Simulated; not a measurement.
# H on the O site in CaO: how the atoms around it move

H on the O site in CaO, a crystal with space group Fm3̄m: charge state +1, in a supercell of 64 atoms. The atoms were relaxed with PBE.

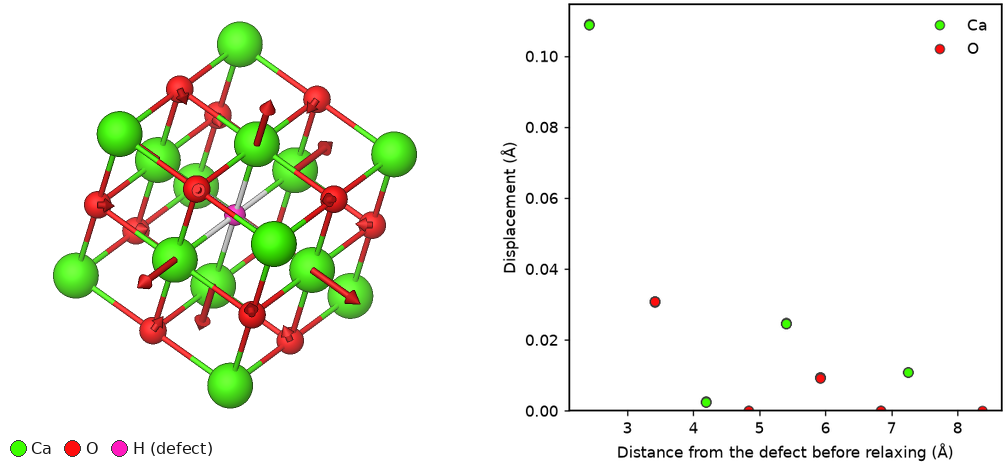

Left: the surroundings of the defect before relaxing, with arrows 14 times as long as the displacements. Right: how far each other atom moves.

The nearest neighbours of the H atom are six Ca. Their distance from it grows from 2.42 to 2.52 Å on average. The largest displacement of another atom is 0.11 Å; beyond 4.8 Å, half the shortest distance between a defect and its periodic image, no atom moves by more than 0.03 Å.

The run (relaxation of atoms, PBE, Ca32HO31, 64 atoms, charge +1, k-mesh 1×1×1, cutoff 420 eV) took 42 s on 4 threads of Arm Neoverse V1, shared host.
